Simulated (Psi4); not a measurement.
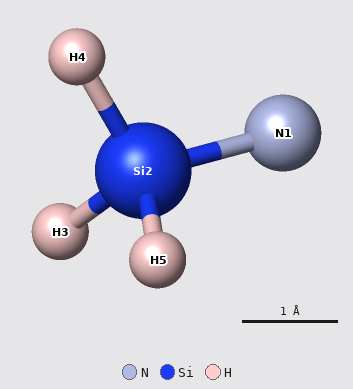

The input geometry (ball-and-stick view, seen at a tilt; atoms are numbered from 1 in the order of the input). Bond lengths as drawn: H–Si 1.48 Å and N–Si 1.66 Å.

# Run report: SiNH3, single-point calculation

- system: SiNH3, multiplicity 3
- method: CASSCF/DZP, ROHF (Psi4 1.11)

The geometry comes from this level: GFN2-xTB.

The program's output:
```
Psi4 1.11 release

   => Loading Basis Set <=

    Name: DZP
    Role: ORBITAL
    Keyword: BASIS

         ---------------------------------------------------------
                                   SCF
                             ROHF Reference
                        1 Threads,   1525 MiB Core
         ---------------------------------------------------------

  ==> Geometry <==

    Molecular point group: c1
    Full point group: C1

    Geometry (in Angstrom), charge = 0, multiplicity = 3:

       Center              X                  Y                   Z               Mass
    ------------   -----------------  -----------------  -----------------  -----------------
         N           -1.536630000000     0.334330000000     0.479510000000    14.003074004430
         SI           0.010240000000    -0.002340000000    -0.003820000000    27.976926534650
         H            0.064950000000    -0.313200000000    -1.445390000000     1.007825032230
         H            0.555100000000    -1.162980000000     0.727210000000     1.007825032230
         H            0.906340000000     1.144190000000     0.242490000000     1.007825032230

  Running in c1 symmetry.

  Rotational constants: A =      2.94402  B =      0.40512  C =      0.40511 [cm^-1]
  Rotational constants: A =  88259.49532  B =  12145.26552  C =  12144.96797 [MHz]
  Nuclear repulsion =   51.355040844779239

  Charge       = 0
  Multiplicity = 3
  Electrons    = 24
  Nalpha       = 13
  Nbeta        = 11

  ==> Algorithm <==

  SCF Algorithm Type is PK.
  DIIS enabled.
  MOM disabled.
  Fractional occupation disabled.
  Guess Type is SAD.
  Energy threshold   = 1.00e-08
  Density threshold  = 1.00e-08
  Integral threshold = 1.00e-12

  ==> Primary Basis <==

  Basis Set: DZP
    Blend: DZP
    Number of shells: 27
    Number of basis functions: 55
    Number of Cartesian functions: 55
    Spherical Harmonics?: false
    Max angular momentum: 2

  ==> Integral Setup <==

  Using in-core PK algorithm.
   Calculation information:
      Number of atoms:                   5
      Number of AO shells:              27
      Number of primitives:             51
      Number of atomic orbitals:        55
      Number of basis functions:        55

      Integral cutoff                 1.00e-12
      Number of threads:                 1

  Performing in-core PK
  Using 2373140 doubles for integral storage.
  We computed 69702 shell quartets total.
  Whereas there are 71631 unique shell quartets.

  ==> DiskJK: Disk-Based J/K Matrices <==

    J tasked:                  Yes
    K tasked:                  Yes
    wK tasked:                  No
    Memory [MiB]:             1144
    Schwarz Cutoff:          1E-12

  Minimum eigenvalue in the overlap matrix is 1.4195553214E-03.
  Reciprocal condition number of the overlap matrix is 2.6003319853E-04.
    Using symmetric orthogonalization.

  ==> Pre-Iterations <==

  SCF Guess: Superposition of Atomic Densities via on-the-fly atomic UHF (no occupation information).

   -------------------------
    Irrep   Nso     Nmo
   -------------------------
     A         55      55
   -------------------------
    Total      55      55
   -------------------------

  ==> Iterations <==

                        Total Energy        Delta E     RMS |[F,P]|

   @ROHF iter SAD:  -344.04131952761884   -3.44041e+02   0.00000e+00
   @ROHF iter   1:  -344.85849029843007   -8.17171e-01   6.27058e-03 DIIS
   @ROHF iter   2:  -344.93004139222734   -7.15511e-02   6.28206e-03 DIIS
   @ROHF iter   3:  -345.03934676758394   -1.09305e-01   1.27855e-03 DIIS
   @ROHF iter   4:  -345.04865210191309   -9.30533e-03   3.63993e-04 DIIS
   @ROHF iter   5:  -345.04923714694155   -5.85045e-04   1.49281e-04 DIIS
   @ROHF iter   6:  -345.04941098837321   -1.73841e-04   1.94959e-05 DIIS
   @ROHF iter   7:  -345.04941355149850   -2.56313e-06   2.96478e-06 DIIS
   @ROHF iter   8:  -345.04941362166738   -7.01689e-08   6.32531e-07 DIIS
   @ROHF iter   9:  -345.04941362512716   -3.45977e-09   1.66831e-07 DIIS
   @ROHF iter  10:  -345.04941362540677   -2.79613e-10   5.55396e-08 DIIS
   @ROHF iter  11:  -345.04941362544974   -4.29736e-11   3.31533e-08 DIIS
   @ROHF iter  12:  -345.04941362547248   -2.27374e-11   2.15941e-08 DIIS
   @ROHF iter  13:  -345.04941362548817   -1.56888e-11   5.96030e-09 DIIS
  Energy and wave function converged.

  ==> Post-Iterations <==

    Orbital Energies [Eh]
    ---------------------

    Doubly Occupied:

       1A    -68.787136     2A    -15.592635     3A     -6.141217
       4A     -4.246927     5A     -4.245522     6A     -4.245521
       7A     -1.059836     8A     -0.701602     9A     -0.505825
      10A     -0.505747    11A     -0.495661

    Singly Occupied:

      12A     -0.200745    13A     -0.200691

    Virtual:

      14A      0.153498    15A      0.222612    16A      0.222916
      17A      0.311488    18A      0.427491    19A      0.497763
      20A      0.497784    21A      0.644571    22A      0.670432
      23A      0.727543    24A      0.727714    25A      0.918414
      26A      0.918532    27A      0.992664    28A      0.992711
      29A      1.091893    30A      1.148430    31A      1.422368
      32A      1.440083    33A      1.440216    34A      2.003320
      35A      2.003356    36A      2.033132    37A      2.033255
      38A      2.047293    39A      2.281421    40A      2.282058
      41A      2.296112    42A      2.318632    43A      2.318939
      44A      2.567850    45A      2.782360    46A      2.927208
      47A      2.927348    48A      3.380969    49A      4.050183
      50A      5.541734    51A      5.541873    52A      5.650141
      53A      6.518727    54A     35.632000    55A    147.603423

    Final Occupation by Irrep:
              A
    DOCC [    11 ]
    SOCC [     2 ]
    NA   [    13 ]
    NB   [    11 ]

  @ROHF Final Energy:  -345.04941362548817

   => Energetics <=

    Nuclear Repulsion Energy =             51.3550408447792393
    One-Electron Energy =                -578.6737954944051125
    Two-Electron Energy =                 182.2693410241377023
    Total Energy =                       -345.0494136254881141

Computation Completed

Properties will be evaluated at   0.000000,   0.000000,   0.000000 [a0]

Properties computed using the SCF density matrix

 Multipole Moments:

 ------------------------------------------------------------------------------------
     Multipole            Electronic (a.u.)      Nuclear  (a.u.)        Total (a.u.)
 ------------------------------------------------------------------------------------

 L = 1.  Multiply by 2.5417464519 to convert [e a0] to [Debye]
 Dipole X            :         17.6691539          -17.1712988            0.4978551
 Dipole Y            :         -3.8419545            3.7332673           -0.1086872
 Dipole Z            :         -5.5006663            5.3430116           -0.1576546
 Magnitude           :                                                    0.5334113

 ------------------------------------------------------------------------------------

	total time  =          0 seconds =       0.00 minutes
  Constructing Basis Sets for MCSCF...

   => Loading Basis Set <=

    Name: (DZP AUX)
    Role: JKFIT
    Keyword: DF_BASIS_SCF

         ---------------------------------------------------------
                Multi-Configurational Self-Consistent Field
                            (a 'D E T C I' module)

         ---------------------------------------------------------

Warning: iopen=0,opentype!=closed. Making iopen=1

   ==> Parameters <==

    EX LEVEL       =        4      H0 BLOCKSIZE  =     1000
    VAL EX LEVEL   =        0      H0 GUESS SIZE =     1000
    H0COUPLINGSIZE =        0      H0 COUPLING   =       NO
    MAXITER        =       12      NUM PRINT     =       20
    NUM ROOTS      =        1      ICORE         =        1
    PRINT LVL      =        1      FCI           =      YES
    R CONV         = 1.00e-07      MIXED         =      YES
    E CONV         = 1.00e-06      MIXED4        =      YES
    R4S            =       NO      REPL OTF      =       NO
    DIAG METHOD    =      SEM      FOLLOW ROOT   =        0
    PRECONDITIONER = DAVIDSON      UPDATE        = DAVIDSON
    S              =   1.0000      Ms0           =       NO
    GUESS VECTOR   =  H0BLOCK      OPENTYPE      = HIGHSPIN
    COLLAPSE SIZE  =        1      HD AVG        = EVANGELISTI
    MAX NUM VECS   =       13      REF SYM       =     AUTO
    IOPEN        =      YES

    EX ALLOW       =  1  1  1  1
    STATE AVERAGE  =  0(1.00)

   ==> CI Orbital and Space information <==

   ------------------------------------
               Space    Total     A
   ------------------------------------
                 Nso       55    55
                 Nmo       55    55
               Ndocc       11    11
               Nsocc        2     2
   ------------------------------------
               MCSCF Spaces
   ------------------------------------
         Frozen DOCC        0     0
     Restricted DOCC       10    10
              Active        4     4
     Restricted UOCC       41    41
         Frozen UOCC        0     0
   ------------------------------------

   ==> Setting up CI strings <==

    There are 4 alpha and 4 beta strings
    The CI space requires 16 (1.60E+01) determinants and 1 blocks

   ==> Setting up DF-MCSCF integrals <==

  Using in-core PK algorithm.
   Calculation information:
      Number of atoms:                   5
      Number of AO shells:              27
      Number of primitives:             51
      Number of atomic orbitals:        55
      Number of basis functions:        55

      Integral cutoff                 1.00e-12
      Number of threads:                 1

  Performing in-core PK
  Using 2373140 doubles for integral storage.
  We computed 69702 shell quartets total.
  Whereas there are 71631 unique shell quartets.

  ==> DiskJK: Disk-Based J/K Matrices <==

    J tasked:                  Yes
    K tasked:                  Yes
    wK tasked:                  No
    Memory [MiB]:             1220
    Schwarz Cutoff:          1E-12

  DFHelper Memory: AOs need 0.009 GiB; user supplied 1.192 GiB.
  SCF_SUBTYPE=INCORE selected. In-core MEM_DF algorithm will be used.
  Using in-core AOs.

   ==> Starting DF-MCSCF iterations <==

           Iter         Total Energy       Delta E   Orb RMS    CI RMS  NCI NORB
   @DF-MCSCF  1:   -345.049580716197   -1.6709e-04  9.36e-05  9.87e-13    1    1  Initial CI
      Warning! Maxstep = 0.87, scaling to 0.50
   @DF-MCSCF  2:   -345.053735746598   -4.1550e-03  1.28e-03  8.64e-08    4    1  TS
   @DF-MCSCF  3:   -345.058004000212   -4.2683e-03  1.16e-03  4.55e-07    3    1  TS
   @DF-MCSCF  4:   -345.061864119474   -3.8601e-03  8.70e-04  5.93e-08    3    1  TS, DIIS
   @DF-MCSCF  5:   -345.063469182509   -1.6051e-03  6.09e-04  3.48e-08    3    1  TS, DIIS
   @DF-MCSCF  6:   -345.064112338935   -6.4316e-04  3.95e-04  1.09e-07    3    1  TS, DIIS
   @DF-MCSCF  7:   -345.064097923345    1.4416e-05  2.21e-04  4.22e-08    3    1  TS, DIIS
   @DF-MCSCF  8:   -345.064159808379   -6.1885e-05  1.05e-04  6.64e-08    3    1  TS, DIIS
   @DF-MCSCF  9:   -345.064163788852   -3.9805e-06  5.00e-05  2.75e-08    3    1  TS, DIIS
   @DF-MCSCF 10:   -345.064164927094   -1.1382e-06  2.21e-05  1.52e-08    3    1  TS, DIIS
   @DF-MCSCF 11:   -345.064165092730   -1.6564e-07  5.77e-06  6.46e-09    3    1  TS, DIIS
   @DF-MCSCF 12:   -345.064165111934   -1.9204e-08  1.82e-06  3.10e-09    3    1  TS, DIIS

          @DF-MCSCF has converged!

   @DF-MCSCF Final Energy: -345.064165111933562

   Computing CI Natural Orbitals

   ==> Starting CI iterations <==

    H0 Block Eigenvalue = -345.06416511

    Simultaneous Expansion Method (Block Davidson Method)
    Using 1 initial trial vectors

     Iter   Root       Total Energy       Delta E      C RMS

   @CI  0:     0   -345.064165111933   -6.0852E+00   9.7804E-14
    Warning: Norm of correction (root 0) is < 1.0E-13
   @CI  1:     0   -345.064165111933   0.0000E+00   3.8911E-14 c

   ==> Energetics <==

    SCF energy =         -345.049413625488114
    Total MCSCF energy = -345.064165111933562

   ==> MCSCF root 0 information <==

    MCSCF Root 0 energy =  -345.064165111933448

   Active Space Natural occupation numbers:

         A   1.984921         A   1.000000         A   1.000000
         A   0.015079

   The 16 most important determinants:

    *   1    0.995557  (    0,    0)  11AX 12AA 13AA
    *   2   -0.078815  (    3,    3)  12AA 13AA 14AX
    *   3    0.025766  (    2,    1)  11AA 12AB 13AA 14AA
    *   4    0.025763  (    3,    0)  11AB 12AA 13AA 14AA
    *   5   -0.025763  (    0,    3)  11AA 12AA 13AA 14AB
    *   6   -0.025760  (    1,    2)  11AA 12AA 13AB 14AA
    *   7   -0.000027  (    1,    3)  11AA 12AA 14AX
    *   8    0.000007  (    3,    2)  12AA 13AX 14AA
    *   9    0.000002  (    0,    2)  11AA 12AA 13AX
    *  10    0.000001  (    1,    1)  11AA 12AX 14AA
    *  11   -0.000001  (    2,    2)  11AA 13AX 14AA
    *  12   -0.000001  (    1,    0)  11AX 12AA 14AA
    *  13    0.000000  (    3,    1)  12AX 13AA 14AA
    *  14    0.000000  (    2,    3)  11AA 13AA 14AX
    *  15   -0.000000  (    2,    0)  11AX 13AA 14AA
    *  16    0.000000  (    0,    1)  11AA 12AX 13AA

Properties will be evaluated at   0.000000,   0.000000,   0.000000 [a0]

Properties computed using the CASSCF density matrix

 Multipole Moments:

 ------------------------------------------------------------------------------------
     Multipole            Electronic (a.u.)      Nuclear  (a.u.)        Total (a.u.)
 ------------------------------------------------------------------------------------

 L = 1.  Multiply by 2.5417464519 to convert [e a0] to [Debye]
 Dipole X            :         17.6395803          -17.1712988            0.4682815
 Dipole Y            :         -3.8355162            3.7332673           -0.1022489
 Dipole Z            :         -5.4914159            5.3430116           -0.1484043
 Magnitude           :                                                    0.5017631

 ------------------------------------------------------------------------------------

  Variable Map:
  ----------------------------------------------------------------------------
  "CI CORRELATION ENERGY"        =>      -0.014751486445
  "CI ROOT 0 CORRELATION ENERGY" =>      -0.014751486445
  "CI ROOT 0 TOTAL ENERGY"       =>    -345.064165111933
  "CI TOTAL ENERGY"              =>    -345.064165111933
  "CURRENT CORRELATION ENERGY"   =>      -0.014751486445
  "CURRENT ENERGY"               =>    -345.064165111933
  "CURRENT REFERENCE ENERGY"     =>    -345.049413625488
  "DD SOLVATION ENERGY"          =>       0.000000000000
  "DETCI AVG DVEC NORM"          =>       0.000000000000
  "FCI CORRELATION ENERGY"       =>      -0.014751486445
  "FCI TOTAL ENERGY"             =>    -345.064165111933
  "HF KINETIC ENERGY"            =>     345.336935026904
  "HF POTENTIAL ENERGY"          =>    -690.386348652393
  "HF TOTAL ENERGY"              =>    -345.049413625488
  "HF VIRIAL RATIO"              =>       1.999167417753
  "MCSCF TOTAL ENERGY"           =>    -345.064165111933
  "NUCLEAR REPULSION ENERGY"     =>      51.355040844779
  "ONE-ELECTRON ENERGY"          =>    -578.673795494405
  "PCM POLARIZATION ENERGY"      =>       0.000000000000
  "PE ENERGY"                    =>       0.000000000000
  "SCF ITERATION ENERGY"         =>    -345.049413625488
  "SCF ITERATIONS"               =>      13.000000000000
  "SCF TOTAL ENERGY"             =>    -345.049413625488
  "TWO-ELECTRON ENERGY"          =>     182.269341024138

  Array Variable Map:
  ----------------------------------------------------------------------------
  "CASSCF DIPOLE"                =>       0.468281479243 ... -0.148404281837 1 by 3
  "CURRENT DIPOLE"               =>       0.497855090371 ... -0.157654610604 1 by 3
  "SCF DIPOLE"                   =>       0.497855090371 ... -0.157654610604 1 by 3
  "SCF TOTAL ENERGIES"           =>    -344.041319527619 ... -345.049413625488 1 by 14

    Psi4 run time: 0:00:00.88
```

This output came from the following input.

Input file (job.in):
```
memory 1600 MB

molecule {
  0 3
  N     -1.536630     0.334330     0.479510
  Si     0.010240    -0.002340    -0.003820
  H      0.064950    -0.313200    -1.445390
  H      0.555100    -1.162980     0.727210
  H      0.906340     1.144190     0.242490
  symmetry c1
  no_reorient
  no_com
}

set {
  reference           rohf
  scf_type            pk
  restricted_docc     [10]
  mcscf_type          df
  mcscf_algorithm     ts
  mcscf_maxiter       40
  active              [4]
  nat_orbs            true
  mcscf_r_convergence 0.0001
  mcscf_e_convergence 1e-07
}

energy('casscf/DZP')
print_variables()
```

Launched with:
```bash
psi4 job.in job.out -n 1
```

Key numbers:

| quantity | value |
| --- | --- |
| outcome | converged |
| total energy | −345.064165 hartree |
| SCF energy | −345.049414 hartree |
| CASSCF energy | −345.064165 hartree |
| correlation energy | −0.014751 hartree |
| basis functions | 55 |
| hardware | 1 thread of Intel Xeon (Granite Rapids), 192 GiB of memory available, shared host |
| wall time | 1.8 s |
| peak memory | 0.2 GiB |

Remarks:

The record of the run, not the program, notes: active space taken by orbital order; may be a local solution.
